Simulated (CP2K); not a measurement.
# Hexafluoropropene: bond lengths and angles

Hexafluoropropene (C₃F₆), its geometry optimised with PBE in CP2K.

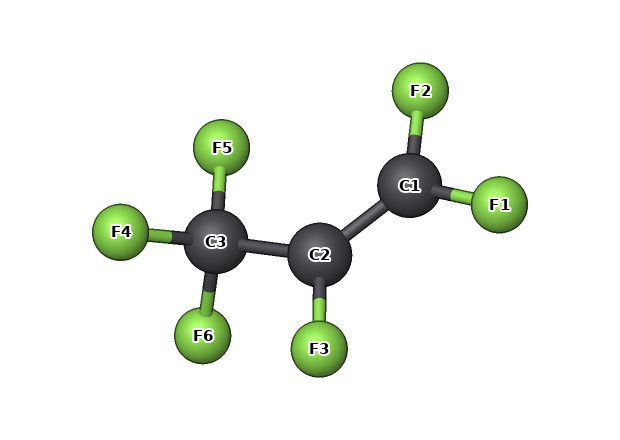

The atoms don't lie in one plane. Among the bonds the shortest is a C–F bond with 1.323 Å, the longest a C–C bond with 1.498 Å. The four neighbours of C3 form a tetrahedron. As a rule a carbon–carbon single bond measures about 1.54 Å, a double bond 1.34 Å and a triple bond 1.20 Å, so the lengths tell the bonds apart.

| bond | length (Å) |
| --- | --- |
| F1–C1 | 1.324 |
| C1–F2 | 1.323 |
| C1–C2 | 1.339 |
| C2–F3 | 1.357 |
| C2–C3 | 1.498 |
| C3–F4 | 1.369 |
| C3–F5 | 1.365 |
| C3–F6 | 1.370 |

| angle | degrees |
| --- | --- |
| F1–C1–F2 | 112.1 |
| F1–C1–C2 | 122.7 |
| F2–C1–C2 | 125.2 |
| C1–C2–F3 | 119.1 |
| C1–C2–C3 | 126.4 |
| F3–C2–C3 | 114.4 |
| C2–C3–F4 | 110.7 |
| C2–C3–F5 | 112.3 |
| C2–C3–F6 | 109.5 |
| F4–C3–F5 | 108.0 |
| F4–C3–F6 | 107.4 |
| F5–C3–F6 | 108.7 |

Cost of the run (CP2K, relaxation, PBE, C3F6, 9 atoms, basis TZV2P-MOLOPT): 6.1 min of wall time on 2 threads of Arm Neoverse V1, shared host.
